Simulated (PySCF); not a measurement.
C₂H₃BZn: single-point calculation

C₂H₃BZn, computed with CAM-B3LYP/STO-3G, RKS (PySCF 2.14.0).

The geometry comes from this level: GFN2-xTB.

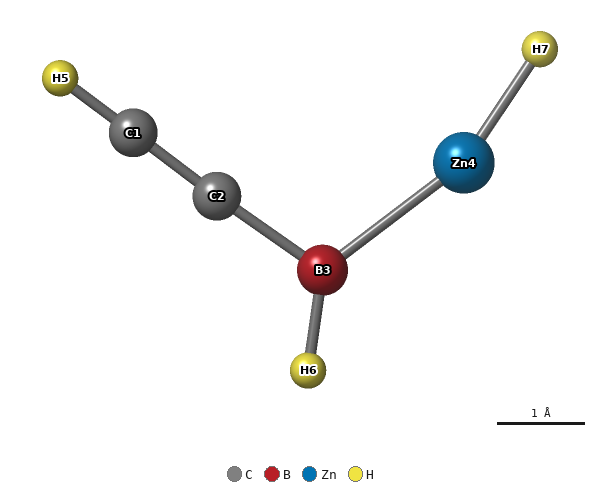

*The input geometry (ball-and-stick view, seen on its broad side; atoms are numbered from 1 in the order of the input). Sticks mark near contacts.*

Results in brief

| quantity | value |
| --- | --- |
| outcome | converged |
| total energy | −1832.287925 hartree |
| basis functions | 36 |
| HOMO | 4.20 eV |
| LUMO | −175.68 eV |
| dipole moment | 19.05 D |
| hardware | 1 thread of Arm Neoverse V2, 24 GiB of memory available, shared host |
| wall time | 1.8 min |
| peak memory | 0.3 GiB |

Input (calc.py)
```python
# C#C[BH][ZnH]
from pyscf import gto, dft

mol = gto.M(
    atom='mol.xyz',
    charge=0,
    max_memory=1860,
    basis='sto-3g',
    verbose=3,
)

mf = dft.RKS(mol)
mf.xc = 'cam-b3lyp'
mf.grids.level = 4
mf.conv_tol = 1e-10
mf.kernel()
if not mf.converged:
    mf = mf.newton().run(mf.mo_coeff, mf.mo_occ)

etot = mf.e_tot
print(f'total energy: {etot:.8f} hartree')
```

File mol.xyz
```
7

C     -1.899530     0.029420    -0.244170
C     -0.828060    -0.107930     0.306380
B      0.512540    -0.256490     0.937200
Zn     1.928520     0.181780    -0.483430
H     -2.832730     0.142050    -0.717440
H      0.532090    -0.577770     2.062170
H      2.587170     0.588930    -1.860710
```

Command:
```bash
OMP_NUM_THREADS=1 python calc.py
```

What the program printed
```
SCF not converged.
SCF energy = -1788.77310290287

WARN: HOMO 0.15438890298813504 > LUMO -6.455942939890607 was found in the canonicalized orbitals.

converged SCF energy = -1832.28792532707
total energy: -1832.28792533 hartree
```
